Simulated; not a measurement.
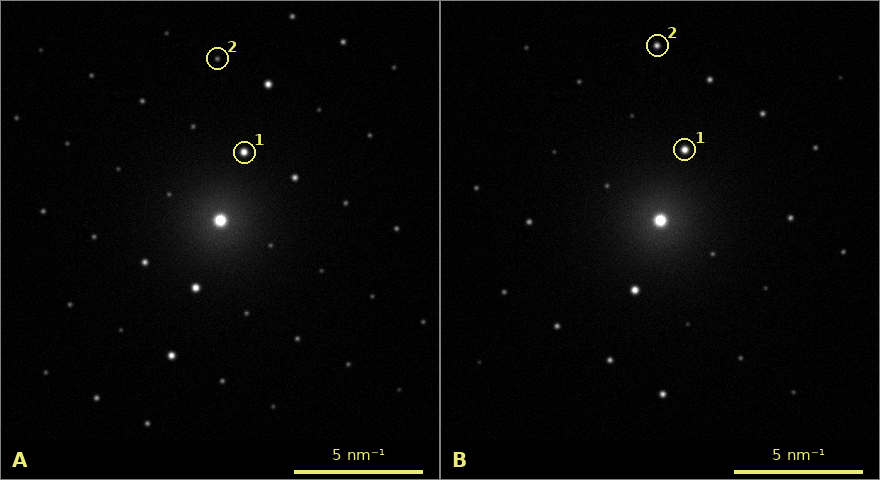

Kinematic electron diffraction patterns (200 kV, B = 0.5 Å², same scale) along [111] of the run's own cell, for the start and the end of one relaxation of Sb4As2Pb with DFT, PAW plane waves, r2scan. k mesh 6×6×6. The start is a generated model structure, and the relaxation ends in the nearest stationary point of its symmetry, not necessarily the ground state. Spot 1 is 0 -1 1 and spot 2 is 1 -2 1 in both.

Start structure:

```
Pb As Sb
1.0
     2.74940    4.76211    0.00000
    -2.74940    4.76211    0.00000
    -2.74940    1.58737    8.80878
Pb As Sb
1 2 4
Direct
  0.00000 0.00000 0.00000
  0.08893 0.82214 0.26679
  0.91107 0.17786 0.73321
  0.38790 0.22420 0.16370
  0.61210 0.77580 0.83630
  0.20832 0.58336 0.62496
  0.79168 0.41664 0.37504
```

### Which pattern belongs to the start structure, and which to the relaxed one?

A is the start: its cell gives d(1) = 3.538 Å, d(2) = 1.581 Å and an angle of 20.5°. B is the relaxed structure, with d(1) = 3.422 Å (-3.3 %), d(2) = 1.461 Å (-7.5 %) and 20.6°.

### Name reflections whose intensity changes strongly on relaxation.

1 1 -2 fades out of sight; 1 2 -3 goes from 0.8 to 12 % of the strongest spot; 1 -2 1 goes from 4.4 to 33 % of the strongest spot; 0 2 -2 goes from 68 to 16 % of the strongest spot.

### Summarise the relaxation behind the change.

The volume changed by -13.1 % to 28.63 Å³ an atom; with the mean shift removed, the atoms moved by up to 1.15 Å relative to the cell; the space group stayed R-3m (No. 166); the free energy fell by 560 meV an atom. Relaxed cell: a = 4.869 Å, b = 4.869 Å, c = 10.156 Å, α = 76.13°, β = 90.00°, γ = 60.00°.

The run behind this (7 atoms in its input) took 8.6 min (wall time) on 2 threads of Arm Neoverse V1. Command: `dft run input.yaml --threads 2 --pin off --max-ram 3584MiB --backend cpu --events-out ev --progress --plain --runs-dir out`. The host was shared, and the program was a development build.
